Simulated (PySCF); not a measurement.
System: C₆H₁₀ (1-hexyne), SMILES C#CCCCC.

Simulated rotational absorption lines between 2 and 20 GHz at 5 K: rigid rotor with the equilibrium constants and dipole of one optimised conformer (PBE0-D3(BJ)/def2-SVP, PySCF), commonest isotopes; no centrifugal distortion, hyperfine structure, internal rotation or nuclear-spin weights; lines within 1 MHz of each other are summed. Lines of different type are drawn apart.

Q: What are the rotational constants, and what kind of rotor is it?

A: Rotational constants A, B, C = 14.96, 1.321, 1.251 GHz; Ray's κ = −0.99, a near-prolate asymmetric top.

Q: Which dipole components drive the lines?

A:
|μa|, |μb|, |μc| = 0.85, 0.24, 0.00 D; a-type lines carry 94 % of the intensity in this range.

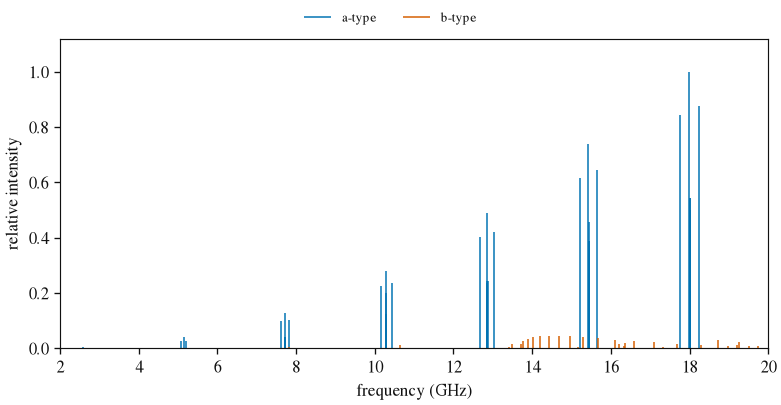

Caveats: coarse grid, loose stop and no frequency check, small forces are noise and the end may be a saddle.

Timing: the PBE0-D3(BJ)/def2-SVP geometry optimisation behind this (16 atoms in its input) took 28 s of wall time on one thread (processor not recorded).
